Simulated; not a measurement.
## Run report: C2H4AlCl, frequency calculation

The run: frequency calculation of C2H4AlCl. Method and program: HF/3-21G, RHF.

The geometry was optimised with HF/3-21G. Figures and captions count atoms from 1; the log counts them from 0 in places.

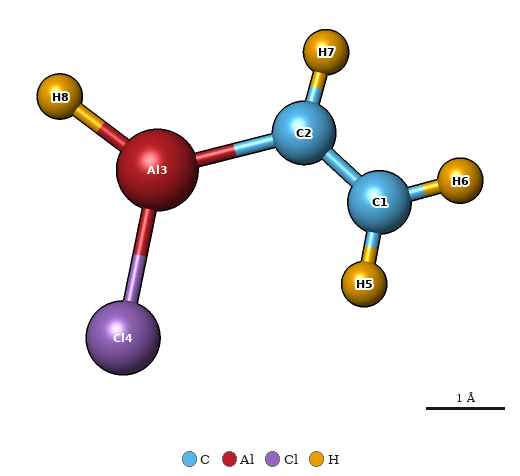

The structure as given in the input (ball-and-stick view, seen on its broad side; atoms are numbered from 1 in the order of the input). Sticks mark near contacts. Bond lengths as drawn: Al–C 1.95 Å, Al–Cl 2.21 Å, Al–H 1.58 Å, C–C 1.33 Å and C–H 1.08 Å.

Input file
```yaml
crystal:
  periodic: [false, false, false]
  atoms:
    - {symbol: C, position_ang: [-0.362474, 1.322956, -0.311490]}
    - {symbol: C, position_ang: [0.450285, 0.501912, 0.344662]}
    - {symbol: Al, position_ang: [0.314122, -1.439735, 0.240341]}
    - {symbol: Cl, position_ang: [-1.304498, -2.208970, -1.057780]}
    - {symbol: H, position_ang: [-1.153223, 0.965294, -0.946168]}
    - {symbol: H, position_ang: [-0.274358, 2.393618, -0.244131]}
    - {symbol: H, position_ang: [1.219031, 0.942282, 0.961806]}
    - {symbol: H, position_ang: [1.203213, -2.534558, 0.957061]}
basis:
  gaussian:
    orbitals: 3-21G.json
hamiltonian:
  xc: hf
phonons:
  temperatures: {t_min: 298.15, t_max: 298.15, t_step: 1}
```

Hardware: 1 thread of Arm Neoverse V1, 24 GiB of memory available, shared host.

Run as:
```bash
dft run run.yaml --threads 1 --pin off --max-ram 3480MiB --events-out events.jsonl --progress --plain --runs-dir runs
```

The program's output
```
Functional definition: HF
  name "HF"
  exchange = exact_x
  correlation = 0
679 factors; integrals over basis functions are off by at most 5.5e-4 eV
mean field evaluation 1: about -21102.7681 eV, gradient 2.1e1 eV
mean field evaluation 2: about -21102.8990 eV, gradient 2.1e1 eV
mean field evaluation 4: about -21104.3727 eV, gradient 1.8e0 eV
mean field evaluation 8: about -21104.3900 eV, gradient 1.4e-1 eV
mean field -21104.39010773 eV, -775.5720313896 hartree, gradient 4.7e-5 eV, S^2 0.000000; 0 other end points of the search recorded, 0 dependent functions left out
the calculation of the forces begins
reference -21104.39010773 eV, -775.5720313896 hartree; 23, 23 occupied and 29, 29 virtual orbitals, 679 factors
these checks for a lower state are left out or cut short: stability, starts, cluster_reference, orbital_swaps, neighbouring_geometries, increment
679 factors; integrals over basis functions are off by at most 5.5e-4 eV
mean field evaluation 16: about -21104.3899 eV, gradient 9.9e-4 eV
mean field -21104.38992933 eV, -775.5720248336 hartree, gradient 3.0e-6 eV, S^2 0.000000; 0 other end points of the search recorded, 0 dependent functions left out
[... from here on the field's lines of each further geometry are left out, up to the last ...]
the calculation of the forces begins
reference -21104.39009615 eV, -775.5720309640 hartree; 23, 23 occupied and 29, 29 virtual orbitals, 679 factors
these checks for a lower state are left out or cut short: stability, starts, cluster_reference, orbital_swaps, neighbouring_geometries, increment
679 factors; integrals over basis functions are off by at most 5.5e-4 eV
mean field -21104.39009570 eV, -775.5720309474 hartree, gradient 3.0e-6 eV, S^2 0.000000; 0 other end points of the search recorded, 0 dependent functions left out
the calculation of the forces begins
reference -21104.39009570 eV, -775.5720309474 hartree; 23, 23 occupied and 29, 29 virtual orbitals, 679 factors
Total energy: -21104.39010773 eV, -775.5720313896 hartree
Atom 0 at    -0.362474     1.322956    -0.311490 Å, force    -0.000396     0.000330    -0.000660 eV/Å
Atom 1 at     0.450285     0.501912     0.344662 Å, force    -0.000586    -0.000552     0.000421 eV/Å
Atom 2 at     0.314122    -1.439735     0.240341 Å, force    -0.000046     0.001135     0.000344 eV/Å
Atom 3 at    -1.304498    -2.208970    -1.057780 Å, force     0.000064    -0.000517    -0.000029 eV/Å
Atom 4 at    -1.153223     0.965294    -0.946168 Å, force     0.000038    -0.000576    -0.000770 eV/Å
Atom 5 at    -0.274358     2.393618    -0.244131 Å, force     0.000328     0.000671     0.001342 eV/Å
Atom 6 at     1.219031     0.942282     0.961806 Å, force     0.000613    -0.000919    -0.000742 eV/Å
Atom 7 at     1.203213    -2.534558     0.957061 Å, force    -0.000015     0.000428     0.000094 eV/Å
Dipole moment:     0.456844     0.494917     0.365569 e Å
Vibrations: 113.97 124.09 367.64 409.39 468.65 591.31 626.15 726.58 1138.16 1169.71 1190.80 1440.17 1583.67 1775.55 2050.86 3273.19 3292.04 3361.93 cm⁻¹, zero-point energy 1.469453 eV
```

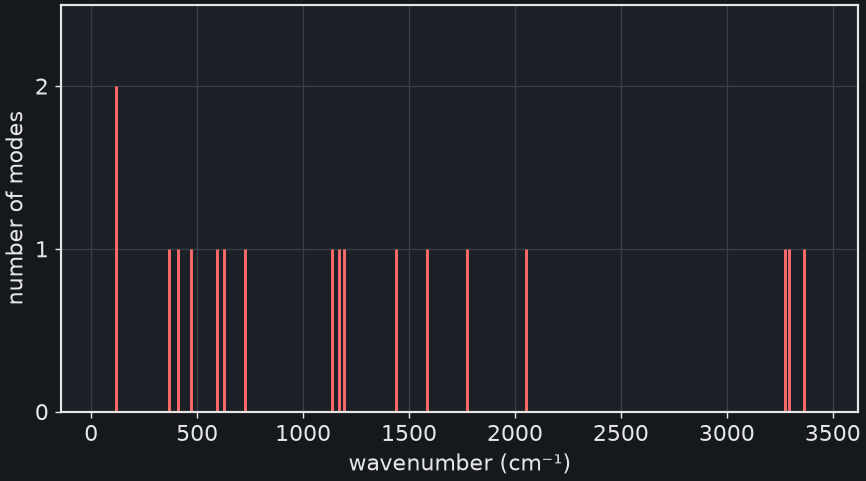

Harmonic vibrational wavenumbers from the force constants; neighbouring modes closer than 15 cm⁻¹ are counted in one stick. 18 modes from 114 to 3362 cm⁻¹, none imaginary.

Results in brief

| quantity | value |
| --- | --- |
| outcome | converged |
| total energy | −775.572031 hartree |
| basis functions | 52 |
| largest force | 0.002 eV/Å |
| zero-point energy | 0.054001 hartree |
| dipole moment | 3.68 D |
| wavenumbers, lowest and highest | 114 and 3362 cm⁻¹ |
| wall time | 25 s |
| peak memory | 0.1 GiB |
